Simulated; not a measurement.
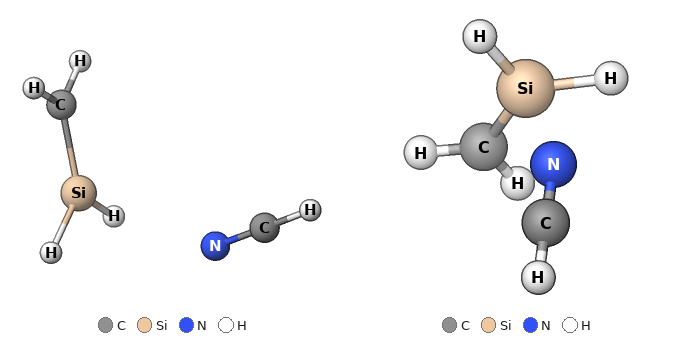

Two views of one molecule.

The computed structure is the end point of a PBE0-D4/def2-TZVP optimisation. No frequency run is at hand to confirm it as a minimum.

What does the picture show?

The species is C2H5NSi. Judged by distances it falls into 2 fragments: CHN, CH4Si. The point group is Cs. Coordination: 1 C linear; 1 C trigonal planar; 1 Si trigonal planar.

Time and hardware: the PBE0-D4/def2-TZVP run behind this (9 atoms in its input) needed 26 s of wall time on 2 threads of Arm Neoverse V1. The host was shared, and the program was a development build.
